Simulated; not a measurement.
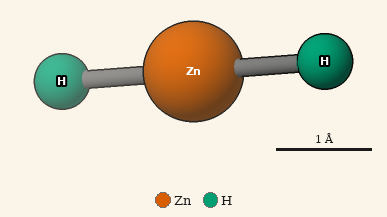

Fig. 1: The structure as given in the input (ball-and-stick view, seen at a tilt). Sticks mark near contacts. Bond lengths as drawn: H–Zn 1.54 Å.

Run report: ZnH2, energy and gradient calculation

System: ZnH2.
Method: BCCD/def2-TZVP, RHF.

The geometry comes from this level: PBE0-D4/def2-TZVP.

## Output
```
Functional definition: HF
  name "HF"
  exchange = exact_x
  correlation = 0
509 factors; integrals over basis functions are off by at most 9.5e-4 eV
mean field evaluation 1: about -48406.7200 eV, gradient 1.1e1 eV
mean field evaluation 2: about -48406.7226 eV, gradient 1.1e1 eV
mean field evaluation 4: about -48407.1123 eV, gradient 2.2e0 eV
mean field evaluation 8: about -48407.1263 eV, gradient 5.1e-2 eV
mean field evaluation 16: about -48407.1237 eV, gradient 3.8e-1 eV
mean field -48407.12634588 eV, -1778.9290816822 hartree, gradient 1.8e-6 eV, S^2 0.000000; 0 other end points of the search recorded, 0 dependent functions left out
5 core orbitals not correlated: weight in the atoms' cores, before any rotation towards them, 1.000 or more for the frozen orbitals, at most 0.000 for the correlated occupied ones
reference -48407.12634588 eV, -1778.9290816822 hartree; 11, 11 occupied and 44, 44 virtual orbitals, 509 factors
second order -18.62512038 eV of doubles, -0.00000000 eV of singles
cycle   1  -15.32228115 eV  change     3.3e0 eV  update   1.4e-1
cycle   2  -16.48453590 eV  change    -1.2e0 eV  update   9.1e-2
cycle   3  -16.76637367 eV  change   -2.8e-1 eV  update   2.3e-2
cycle   4  -16.68365671 eV  change    8.3e-2 eV  update   1.0e-2
cycle   5  -16.66780838 eV  change    1.6e-2 eV  update   2.4e-3
cycle   6  -16.67062098 eV  change   -2.8e-3 eV  update   8.8e-4
cycle   7  -16.67066033 eV  change   -3.9e-5 eV  update   3.4e-4
cycle   8  -16.66992591 eV  change    7.3e-4 eV  update   9.7e-5
cycle   9  -16.67042192 eV  change   -5.0e-4 eV  update   4.6e-5
cycle  10  -16.67041724 eV  change    4.7e-6 eV  update   1.4e-5
cycle  11  -16.67041451 eV  change    2.7e-6 eV  update   5.5e-6
the calculation of the forces begins
Total energy: -48423.79676039 eV, -1779.5417081160 hartree
Atom 0 at    -0.003700    -0.021600    -0.004400 Å, force     0.000158     0.000079    -0.000096 eV/Å
Atom 1 at     0.590600     1.324200     0.465500 Å, force     0.003210     0.007409     0.002649 eV/Å
Atom 2 at    -0.597900    -1.367400    -0.474400 Å, force    -0.003368    -0.007488    -0.002553 eV/Å
Dipole moment:    -0.000032    -0.000001     0.000032 e Å
```

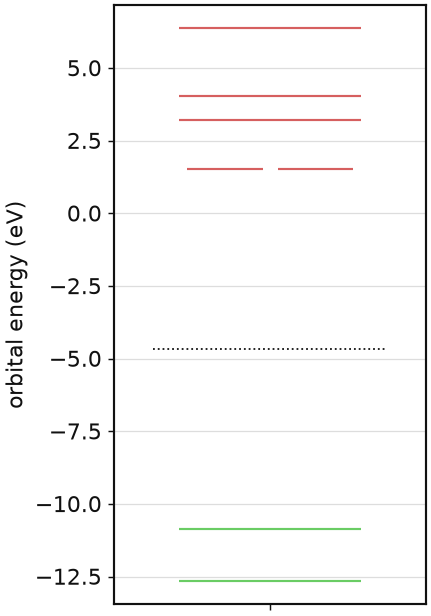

Fig. 2: Orbital energies near the frontier (SCF reference); the dotted line parts filled from empty levels, and levels within 0.02 eV of each other stand side by side. Highest filled −10.86 eV, lowest empty 1.52 eV, 12.38 eV apart.

This output came from the following input.

## Input
```yaml
crystal:
  periodic: [false, false, false]
  atoms:
    - {symbol: Zn, position_ang: [-0.003700, -0.021600, -0.004400]}
    - {symbol: H, position_ang: [0.590600, 1.324200, 0.465500]}
    - {symbol: H, position_ang: [-0.597900, -1.367400, -0.474400]}
basis:
  gaussian:
    orbitals: def2-TZVP
correlation:
  method: bccd
  frozen_orbitals: {H: 0, Zn: 5}
  diis_vectors: 5
accuracy: low
output:
  forces: true
  orbitals: {seedname: orbitals}
scf:
  lower_state_search: standard
```

Run as:
```bash
dft run molecule.yaml --threads 1 --pin off --max-ram 2610MiB --events-out events.jsonl --progress --plain --runs-dir runs
```

## Key numbers

| quantity | value |
| --- | --- |
| outcome | converged |
| total energy | −1779.541708 hartree |
| SCF energy | −1778.929082 hartree |
| MP2 energy | −1779.613542 hartree |
| correlation energy | −0.612626 hartree |
| basis functions | 60 |
| largest force | 0.009 eV/Å |
| T1 diagnostic | 0.014 |
| SCF solution under orbital rotations | stable |
| HOMO of the SCF reference | −10.86 eV |
| LUMO of the SCF reference | 1.52 eV |
| hardware | 1 thread of Intel Xeon @ 2.50GHz (Skylake/Cascade Lake), 64 GiB of memory available, shared host |
| wall time | 9.3 s |
| peak memory | 0.21 GiB |

## Remarks

The input asks for low accuracy.
